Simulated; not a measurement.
The input:

```
crystal:
  lattice:
    - [4.147518, -0.009251, 0.004186]
    - [2.091022, -7.743859, 0.014441]
    - [-0.010928, 0.017273, -10.823954]
  atoms:
    - { symbol: Cs, position: [0.765155, 0.497008, 0.744224] }
    - { symbol: Cs, position: [0.230017, 0.489715, 0.249413] }
    - { symbol: "Y", position: [0.996384, 0.994562, 0.980118] }
    - { symbol: "Y", position: [0.034898, 0.966465, 0.514364] }
    - { symbol: Cd, position: [0.509395, 0.083041, 0.752143] }
    - { symbol: Cd, position: [0.53298, 0.902962, 0.241646] }
    - { symbol: S, position: [0.394213, 0.212832, 0.959729] }
    - { symbol: S, position: [0.625459, 0.738592, 0.445016] }
    - { symbol: S, position: [0.625399, 0.762386, 0.046286] }
    - { symbol: S, position: [0.35104, 0.261445, 0.559936] }
    - { symbol: S, position: [0.065937, 0.885267, 0.739002] }
    - { symbol: S, position: [0.986143, 0.07847, 0.244079] }
kpoints:
  mp_grid: { grid: [5, 3, 2], shift: [0.0, 0.0, 0.5] }
magnetization:
  spin_polarized: false
scf:
  occupations: { method: fermi_dirac, width: 0.0139 }
  lower_state_search: "off"
  max_iter: 200
hamiltonian:
  pseudopotentials: { kind: paw }
  xc: r2scan
basis:
  ecutwfc: 500
  fft_grid_basis: typed
output:
  forces: true
  stress: true
  eigenvalues: true
  bader: true
  populations: true
  elf: true
  write_potential: true
  volumetric_format: npy
  dos:
    e_range: [-12, 8]
    de: 0.05
    projected: { site_lists: { Cd: [Cd], Cs: [Cs], S: [S], "Y": ["Y"] } }
checkpoint:
  read: saved_state
```

Predict the main features of the density of states.

There is a gap; over the k points computed it is 2.71 eV. By projected weight, the top eV of the valence band is S 3p almost alone; the bottom eV of the conduction band is Y 4d (75 %) and S 3p (15 %). The gap is of charge-transfer type, from anion p to metal d states. The upper group of valence states starts about 4.8 eV under the valence-band top, with a gap beneath it; it holds about 36 electrons a cell. The tallest peak in the window is at −7.5 eV; by projected weight it is Cd 4d (50 %) and Cs 5p (45 %).

The structure was built from a prototype or by substitution, so it need not be a known phase. The atoms aren't at rest in this cell (largest force 2.6 eV/Å), so the relaxed material can differ.

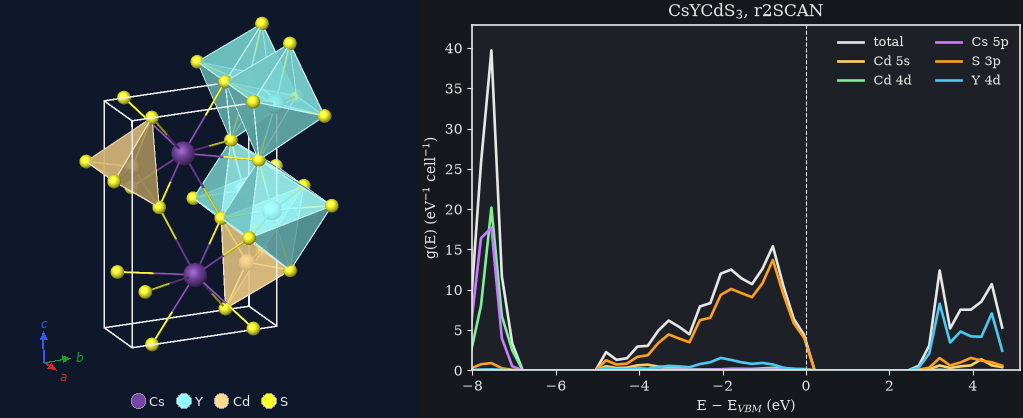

Density of states, beside the structure. Energies are counted from the top of the valence band. The partial curves are projected on Löwdin-orthogonalised atomic shells.

Run time: the run behind this (12 atoms in its input) took 55 s of wall time on 2 threads (processor not recorded). The program was a development build.
